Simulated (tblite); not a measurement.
## Saddle-point search of C5H11NS

- system: C5H11NS, SMILES CN1CCSCC1
- method: GFN2-xTB saddle search (eigenvector following) and harmonic vibrations, gas phase (tblite 0.8.0)

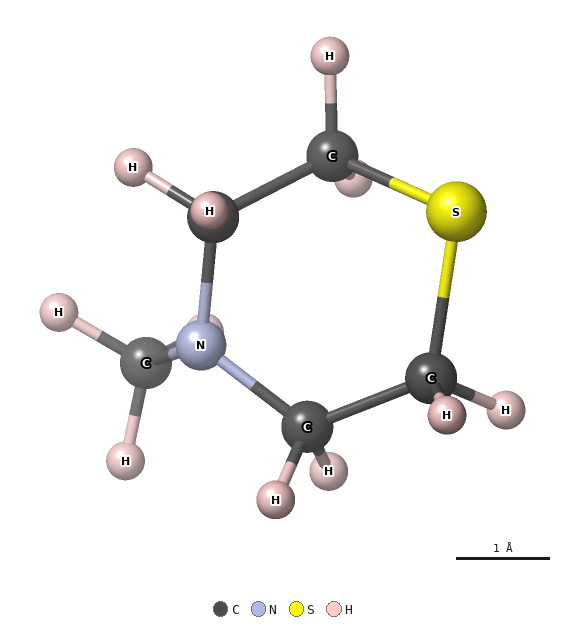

The structure as given in the input (ball-and-stick view, seen at an oblique angle).

Summary

- outcome: converged
- total energy: −611.5101 eV
- point group: C1
- hardware: 1 CPU thread, shared host
- wall time: 13 s
- peak memory: 0.2 GiB

Input
```
{"job": {"xc": "GFN2-xTB", "basis": "xTB", "kind": "saddle"}, "charge": 0, "multiplicity": 1}
C     -1.866666     0.308278    -0.592106
N     -0.863212    -0.117256     0.358679
C     -0.100765     0.966286     0.930493
C      1.120617     1.371476     0.112392
S      2.393075     0.107576     0.374676
C      1.409378    -1.377971    -0.053255
C     -0.131280    -1.298885    -0.104093
H     -1.454196     0.714413    -1.529075
H     -2.489256     1.071454    -0.127324
H     -2.502704    -0.542748    -0.834602
H      0.237766     0.666006     1.929449
H     -0.772893     1.820172     1.044782
H      1.549446     2.309079     0.459141
H      0.898514     1.440925    -0.953082
H      1.722161    -2.119868     0.680238
H      1.778246    -1.693509    -1.030322
H     -0.415909    -1.477676    -1.146956
H     -0.512322    -2.147754     0.480966
```

The first line tells a small driver script what to run in tblite; the rest is the geometry in Å.

Launch command:
```bash
OMP_NUM_THREADS=1 python <driver script> task.json out
```

Output
```
step      E/eV     max force
  0    -611.32371   0.0260
  1    -611.33212   0.0505
  2    -611.34141   0.1231
  3    -611.33622   0.0259
  4    -611.34171   0.0460
  5    -611.34732   0.0540
  6    -611.35310   0.0360
  7    -611.36119   0.0793
  8    -611.35638   0.0270
  9    -611.36105   0.0385
 10    -611.36590   0.0422
 11    -611.37093   0.0325
 12    -611.37825   0.0570
 13    -611.38607   0.0660
 14    -611.39437   0.0583
 15    -611.40634   0.0815
 16    -611.41956   0.0538
 17    -611.43469   0.1160
 18    -611.42589   0.0351
 19    -611.43467   0.0482
 20    -611.44352   0.0505
 21    -611.45232   0.0367
 22    -611.46407   0.0614
 23    -611.47524   0.0699
 24    -611.48540   0.0604
 25    -611.49579   0.0796
 26    -611.50388   0.0474
 27    -611.50743   0.1088
 28    -611.50623   0.0136
 29    -611.50828   0.0321
 30    -611.50946   0.0423
 31    -611.51003   0.0154
 32    -611.51009   0.0064
 33    -611.51011   0.0017
lowest wavenumbers (cm-1): -132.6 64.6 174.5 220.9 343.7 351.9
```

Trajectory as extended XYZ (Å, eV, eV/Å), 12 frames, from step=0 to step=33
```
18
Properties=species:S:1:pos:R:3:forces:R:3 step=0 energy=-611.32371
C    -1.8667    0.3083   -0.5921    0.0080  -0.0030  -0.0020
N    -0.8632   -0.1173    0.3587   -0.0050   0.0040  -0.0060
C    -0.1008    0.9663    0.9305    0.0080  -0.0160   0.0100
C     1.1206    1.3715    0.1124   -0.0080   0.0020  -0.0020
S     2.3931    0.1076    0.3747    0.0010   0.0070  -0.0250
C     1.4094   -1.3780   -0.0533   -0.0020  -0.0020   0.0030
C    -0.1313   -1.2989   -0.1041    0.0010  -0.0010  -0.0010
H    -1.4542    0.7144   -1.5291    0.0060   0.0000  -0.0020
H    -2.4893    1.0715   -0.1273    0.0080   0.0090  -0.0040
H    -2.5027   -0.5427   -0.8346    0.0000   0.0100  -0.0030
H     0.2378    0.6660    1.9294    0.0060  -0.0120  -0.0100
H    -0.7729    1.8202    1.0448   -0.0020  -0.0060   0.0150
H     1.5494    2.3091    0.4591   -0.0050   0.0030   0.0020
H     0.8985    1.4409   -0.9531   -0.0150   0.0120  -0.0010
H     1.7222   -2.1199    0.6802   -0.0020   0.0150   0.0180
H     1.7782   -1.6935   -1.0303    0.0010  -0.0190   0.0110
H    -0.4159   -1.4777   -1.1470    0.0010  -0.0010  -0.0020
H    -0.5123   -2.1478    0.4810   -0.0010  -0.0030  -0.0020
18
Properties=species:S:1:pos:R:3:forces:R:3 step=3 energy=-611.33622
C    -1.8312    0.3285   -0.6333    0.0070   0.0020  -0.0050
N    -0.8708   -0.1217    0.3495   -0.0030  -0.0020  -0.0030
C    -0.1029    0.9396    0.9514    0.0010  -0.0040   0.0030
C     1.0901    1.3905    0.1148   -0.0040   0.0020  -0.0010
S     2.3872    0.1339    0.2788   -0.0090   0.0040  -0.0240
C     1.4020   -1.3746   -0.0694    0.0010  -0.0010  -0.0010
C    -0.1420   -1.3190   -0.0702   -0.0030  -0.0040   0.0030
H    -1.3831    0.7073   -1.5649    0.0110  -0.0010  -0.0020
H    -2.4351    1.1209   -0.1929    0.0090   0.0070  -0.0090
H    -2.4936   -0.5008   -0.8806    0.0040   0.0070  -0.0080
H     0.2634    0.5957    1.9253    0.0040  -0.0100  -0.0040
H    -0.7782    1.7822    1.1215    0.0020  -0.0090   0.0120
H     1.5223    2.3173    0.4859   -0.0040   0.0000   0.0040
H     0.8309    1.5038   -0.9387   -0.0120   0.0110   0.0080
H     1.7454   -2.0862    0.6807    0.0020   0.0110   0.0020
H     1.7469   -1.7205   -1.0447   -0.0050  -0.0080   0.0050
H    -0.4629   -1.5587   -1.0888   -0.0050  -0.0090   0.0110
H    -0.4882   -2.1385    0.5757    0.0040   0.0040   0.0090
18
Properties=species:S:1:pos:R:3:forces:R:3 step=6 energy=-611.35310
C    -1.7901    0.3477   -0.6742    0.0080   0.0010  -0.0050
N    -0.8780   -0.1291    0.3419   -0.0030  -0.0030  -0.0040
C    -0.1028    0.9098    0.9719    0.0020  -0.0030   0.0010
C     1.0546    1.4142    0.1164    0.0000   0.0030  -0.0020
S     2.3713    0.1644    0.1330   -0.0220   0.0050  -0.0280
C     1.3905   -1.3753   -0.0820    0.0020  -0.0020   0.0010
C    -0.1540   -1.3390   -0.0401   -0.0050  -0.0060   0.0020
H    -1.3025    0.7057   -1.5935    0.0100  -0.0050  -0.0020
H    -2.3797    1.1627   -0.2559    0.0110   0.0060  -0.0110
H    -2.4720   -0.4604   -0.9378    0.0030   0.0070  -0.0060
H     0.2946    0.5223    1.9160    0.0030  -0.0080  -0.0060
H    -0.7801    1.7373    1.2014    0.0030  -0.0100   0.0100
H     1.5003    2.3188    0.5251   -0.0030  -0.0050   0.0050
H     0.7462    1.5945   -0.9143   -0.0080   0.0120   0.0180
H     1.7630   -2.0306    0.7051    0.0010   0.0140  -0.0020
H     1.7141   -1.7824   -1.0404   -0.0050  -0.0070   0.0070
H    -0.5084   -1.6330   -1.0321   -0.0030  -0.0080   0.0180
H    -0.4669   -2.1275    0.6597    0.0060   0.0100   0.0050
18
Properties=species:S:1:pos:R:3:forces:R:3 step=9 energy=-611.36105
C    -1.7716    0.3533   -0.6933    0.0080   0.0020  -0.0060
N    -0.8809   -0.1317    0.3376   -0.0030  -0.0020  -0.0030
C    -0.1038    0.8983    0.9797    0.0010  -0.0030   0.0010
C     1.0410    1.4247    0.1210    0.0010   0.0040  -0.0030
S     2.3596    0.1761    0.0689   -0.0260   0.0050  -0.0280
C     1.3844   -1.3749   -0.0910    0.0030  -0.0010   0.0000
C    -0.1597   -1.3476   -0.0249   -0.0050  -0.0060   0.0030
H    -1.2676    0.6952   -1.6097    0.0100  -0.0060  -0.0020
H    -2.3514    1.1820   -0.2881    0.0130   0.0040  -0.0120
H    -2.4645   -0.4450   -0.9587    0.0040   0.0070  -0.0070
H     0.3035    0.4940    1.9122    0.0020  -0.0080  -0.0060
H    -0.7816    1.7193    1.2310    0.0030  -0.0100   0.0090
H     1.4955    2.3157    0.5497   -0.0030  -0.0070   0.0060
H     0.7135    1.6391   -0.8973   -0.0060   0.0130   0.0210
H     1.7728   -2.0080    0.7066    0.0010   0.0140  -0.0050
H     1.6972   -1.8034   -1.0436   -0.0050  -0.0060   0.0060
H    -0.5313   -1.6688   -1.0015   -0.0040  -0.0090   0.0180
H    -0.4551   -2.1184    0.7016    0.0060   0.0100   0.0070
18
Properties=species:S:1:pos:R:3:forces:R:3 step=12 energy=-611.37825
C    -1.7349    0.3605   -0.7311    0.0100   0.0020  -0.0070
N    -0.8864   -0.1364    0.3295   -0.0050  -0.0040  -0.0060
C    -0.1074    0.8784    0.9935    0.0020  -0.0030  -0.0020
C     1.0170    1.4447    0.1339    0.0090   0.0070  -0.0090
S     2.3286    0.1974   -0.0580   -0.0480   0.0100  -0.0290
C     1.3708   -1.3737   -0.1124    0.0040  -0.0020   0.0010
C    -0.1708   -1.3632    0.0067   -0.0090  -0.0100   0.0030
H    -1.1996    0.6665   -1.6421    0.0090  -0.0090   0.0020
H    -2.2942    1.2163   -0.3540    0.0170  -0.0010  -0.0150
H    -2.4490   -0.4188   -0.9975    0.0060   0.0080  -0.0080
H     0.3150    0.4457    1.9059    0.0010  -0.0060  -0.0060
H    -0.7860    1.6876    1.2807    0.0030  -0.0100   0.0080
H     1.4936    2.3029    0.6046   -0.0040  -0.0170   0.0030
H     0.6558    1.7304   -0.8555    0.0010   0.0090   0.0380
H     1.7936   -1.9657    0.6997    0.0000   0.0170  -0.0120
H     1.6611   -1.8381   -1.0550   -0.0070  -0.0030   0.0070
H    -0.5779   -1.7395   -0.9352   -0.0010  -0.0060   0.0320
H    -0.4293   -2.0950    0.7862    0.0100   0.0200   0.0000
18
Properties=species:S:1:pos:R:3:forces:R:3 step=15 energy=-611.40634
C    -1.6809    0.3623   -0.7841    0.0190   0.0010  -0.0050
N    -0.8957   -0.1414    0.3218   -0.0090  -0.0160  -0.0160
C    -0.1179    0.8584    1.0110    0.0010  -0.0030  -0.0060
C     0.9886    1.4680    0.1594    0.0140   0.0150  -0.0110
S     2.2680    0.2227   -0.2168   -0.0460   0.0330  -0.0260
C     1.3476   -1.3700   -0.1521   -0.0300  -0.0140   0.0060
C    -0.1860   -1.3812    0.0589   -0.0160  -0.0330  -0.0030
H    -1.1001    0.6150   -1.6832    0.0060  -0.0140   0.0150
H    -2.2132    1.2535   -0.4515    0.0250  -0.0110  -0.0190
H    -2.4200   -0.3926   -1.0536    0.0110   0.0070  -0.0120
H     0.3156    0.3966    1.9029    0.0000  -0.0070   0.0000
H    -0.7979    1.6540    1.3322   -0.0030  -0.0050   0.0070
H     1.5021    2.2725    0.6845   -0.0070  -0.0300  -0.0020
H     0.5933    1.8497   -0.7837    0.0080   0.0070   0.0480
H     1.8280   -1.9226    0.6557   -0.0030   0.0100  -0.0140
H     1.5986   -1.8595   -1.0926   -0.0150  -0.0080  -0.0020
H    -0.6459   -1.8383   -0.8220    0.0210   0.0110   0.0780
H    -0.3843   -2.0471    0.9132    0.0250   0.0560  -0.0380
18
Properties=species:S:1:pos:R:3:forces:R:3 step=18 energy=-611.42589
C    -1.6469    0.3577   -0.8143    0.0110  -0.0010  -0.0090
N    -0.9025   -0.1440    0.3199   -0.0030  -0.0010  -0.0020
C    -0.1282    0.8512    1.0207   -0.0020  -0.0020   0.0020
C     0.9744    1.4787    0.1778   -0.0010   0.0050   0.0030
S     2.2251    0.2370   -0.2984   -0.0200   0.0070  -0.0280
C     1.3297   -1.3674   -0.1816   -0.0070  -0.0010  -0.0070
C    -0.1928   -1.3875    0.0929   -0.0040  -0.0060   0.0090
H    -1.0374    0.5791   -1.7013    0.0180  -0.0080  -0.0010
H    -2.1652    1.2669   -0.5110    0.0140   0.0000  -0.0170
H    -2.3966   -0.3848   -1.0891    0.0100   0.0020  -0.0130
H     0.3063    0.3784    1.9062   -0.0030  -0.0050   0.0010
H    -0.8100    1.6414    1.3526   -0.0030  -0.0040   0.0060
H     1.5116    2.2467    0.7319    0.0030  -0.0120   0.0130
H     0.5675    1.9145   -0.7351   -0.0060   0.0200   0.0200
H     1.8470   -1.9090    0.6105    0.0040   0.0070  -0.0140
H     1.5498   -1.8601   -1.1281   -0.0150  -0.0020  -0.0070
H    -0.6832   -1.8933   -0.7411   -0.0080  -0.0130   0.0300
H    -0.3485   -2.0054    0.9876    0.0110   0.0160   0.0160
18
Properties=species:S:1:pos:R:3:forces:R:3 step=21 energy=-611.45232
C    -1.6002    0.3484   -0.8517    0.0130  -0.0020  -0.0070
N    -0.9123   -0.1471    0.3208   -0.0040  -0.0020  -0.0030
C    -0.1436    0.8452    1.0336   -0.0030   0.0000   0.0010
C     0.9574    1.4910    0.2027    0.0020   0.0060   0.0020
S     2.1614    0.2549   -0.4037   -0.0250   0.0090  -0.0240
C     1.3030   -1.3639   -0.2223   -0.0100  -0.0040  -0.0060
C    -0.2012   -1.3941    0.1390   -0.0030  -0.0100   0.0090
H    -0.9501    0.5361   -1.7170    0.0170  -0.0070   0.0030
H    -2.1082    1.2755   -0.5872    0.0120  -0.0040  -0.0170
H    -2.3556   -0.3829   -1.1409    0.0130  -0.0010  -0.0140
H     0.2897    0.3628    1.9143   -0.0050  -0.0020   0.0020
H    -0.8282    1.6300    1.3734   -0.0040  -0.0020   0.0030
H     1.5285    2.2070    0.7918    0.0030  -0.0160   0.0090
H     0.5399    1.9971   -0.6684    0.0000   0.0150   0.0230
H     1.8704   -1.8939    0.5431    0.0010   0.0070  -0.0200
H     1.4780   -1.8569   -1.1779   -0.0190   0.0010  -0.0060
H    -0.7294   -1.9604   -0.6310   -0.0020  -0.0070   0.0360
H    -0.2995   -1.9489    1.0815    0.0130   0.0210   0.0070
18
Properties=species:S:1:pos:R:3:forces:R:3 step=24 energy=-611.48540
C    -1.5338    0.3284   -0.8971    0.0180  -0.0010   0.0000
N    -0.9270   -0.1507    0.3276   -0.0100  -0.0010  -0.0170
C    -0.1688    0.8445    1.0506   -0.0030   0.0030  -0.0040
C     0.9391    1.5033    0.2386    0.0240   0.0160  -0.0120
S     2.0586    0.2793   -0.5463   -0.0540   0.0270   0.0000
C     1.2591   -1.3585   -0.2811   -0.0120  -0.0150   0.0030
C    -0.2097   -1.3983    0.2023   -0.0010  -0.0280   0.0020
H    -0.8243    0.4870   -1.7207    0.0010  -0.0050   0.0190
H    -2.0441    1.2679   -0.6861    0.0140  -0.0140  -0.0130
H    -2.2781   -0.4006   -1.2188    0.0150  -0.0030  -0.0090
H     0.2546    0.3591    1.9342   -0.0060   0.0020   0.0020
H    -0.8590    1.6264    1.3867   -0.0040   0.0000   0.0000
H     1.5626    2.1366    0.8700   -0.0110  -0.0360  -0.0160
H     0.5199    2.1062   -0.5688    0.0220  -0.0080   0.0430
H     1.8962   -1.8769    0.4366   -0.0130   0.0130  -0.0290
H     1.3634   -1.8487   -1.2489   -0.0180   0.0050   0.0140
H    -0.7827   -2.0384   -0.4742    0.0240   0.0160   0.0500
H    -0.2261   -1.8665    1.1954    0.0150   0.0310  -0.0340
18
Properties=species:S:1:pos:R:3:forces:R:3 step=27 energy=-611.50743
C    -1.4696    0.2910   -0.9410   -0.0110  -0.0040  -0.0070
N    -0.9420   -0.1523    0.3338    0.0000  -0.0120  -0.0070
C    -0.2106    0.8615    1.0597    0.0020   0.0150   0.0030
C     0.9425    1.5041    0.2915    0.0480   0.0480  -0.0240
S     1.9278    0.3056   -0.6996   -0.0600   0.0500   0.0550
C     1.2022   -1.3516   -0.3588   -0.0070  -0.0180   0.0050
C    -0.2059   -1.3925    0.2737    0.0020  -0.0360   0.0040
H    -0.7011    0.4654   -1.7058   -0.0240   0.0000   0.0170
H    -2.0256    1.2151   -0.7831    0.0130  -0.0230  -0.0090
H    -2.1593   -0.4690   -1.3114    0.0250   0.0210   0.0150
H     0.1664    0.3964    1.9755   -0.0100   0.0120  -0.0170
H    -0.9121    1.6539    1.3453    0.0080  -0.0120  -0.0050
H     1.6331    2.0020    0.9763   -0.0560  -0.0580  -0.0730
H     0.5661    2.2345   -0.4295    0.0520  -0.0670   0.0670
H     1.9170   -1.8699    0.2816   -0.0220   0.0140  -0.0230
H     1.2049   -1.8286   -1.3392   -0.0050   0.0070   0.0310
H    -0.8180   -2.1149   -0.2762    0.0440   0.0420   0.0380
H    -0.1157   -1.7506    1.3074    0.0010   0.0210  -0.0680
18
Properties=species:S:1:pos:R:3:forces:R:3 step=30 energy=-611.50946
C    -1.4697    0.2827   -0.9453   -0.0080   0.0000  -0.0050
N    -0.9426   -0.1518    0.3322    0.0010  -0.0030   0.0010
C    -0.2193    0.8685    1.0561    0.0020   0.0080   0.0040
C     0.9517    1.4996    0.3030    0.0140   0.0190  -0.0050
S     1.9117    0.3093   -0.7170   -0.0190   0.0180   0.0170
C     1.1965   -1.3500   -0.3708   -0.0010  -0.0030   0.0000
C    -0.2006   -1.3888    0.2815    0.0000  -0.0080   0.0010
H    -0.7005    0.4710   -1.7051   -0.0090  -0.0010   0.0050
H    -2.0415    1.1973   -0.7908    0.0060  -0.0120  -0.0040
H    -2.1437   -0.4885   -1.3192    0.0100   0.0100   0.0050
H     0.1395    0.4128    1.9838   -0.0050   0.0070  -0.0110
H    -0.9229    1.6659    1.3206    0.0060  -0.0080  -0.0040
H     1.6508    1.9653    0.9988   -0.0230  -0.0230  -0.0270
H     0.5966    2.2531   -0.4019    0.0190  -0.0260   0.0270
H     1.9199   -1.8706    0.2566   -0.0040   0.0030  -0.0050
H     1.1833   -1.8238   -1.3518   -0.0010   0.0010   0.0070
H    -0.8147   -2.1223   -0.2481    0.0100   0.0090   0.0090
H    -0.0944   -1.7296    1.3175    0.0000   0.0060  -0.0160
18
Properties=species:S:1:pos:R:3:forces:R:3 step=33 energy=-611.51011
C    -1.4691    0.2702   -0.9518    0.0000   0.0000   0.0000
N    -0.9433   -0.1509    0.3306    0.0000   0.0000   0.0000
C    -0.2315    0.8791    1.0510    0.0000   0.0000   0.0000
C     0.9642    1.4939    0.3202    0.0000   0.0010   0.0000
S     1.8940    0.3139   -0.7370    0.0000   0.0010   0.0000
C     1.1878   -1.3478   -0.3892    0.0000   0.0000   0.0000
C    -0.1932   -1.3833    0.2939    0.0000   0.0000   0.0000
H    -0.6985    0.4777   -1.7047    0.0000   0.0000   0.0000
H    -2.0639    1.1705   -0.8025    0.0000   0.0000   0.0000
H    -2.1206   -0.5167   -1.3312    0.0000   0.0000   0.0000
H     0.1014    0.4377    1.9948    0.0000   0.0000  -0.0010
H    -0.9376    1.6830    1.2849    0.0000  -0.0010   0.0000
H     1.6728    1.9159    1.0323   -0.0010  -0.0010  -0.0010
H     0.6391    2.2783   -0.3633    0.0010  -0.0010   0.0010
H     1.9231   -1.8766    0.2167    0.0000   0.0000   0.0000
H     1.1493   -1.8128   -1.3737    0.0000   0.0000   0.0010
H    -0.8112   -2.1339   -0.2056    0.0010   0.0010   0.0000
H    -0.0630   -1.6983    1.3347    0.0000   0.0000  -0.0010
```

Hardware: one thread of Intel Xeon Platinum 8259CL. The machine was shared with other jobs.
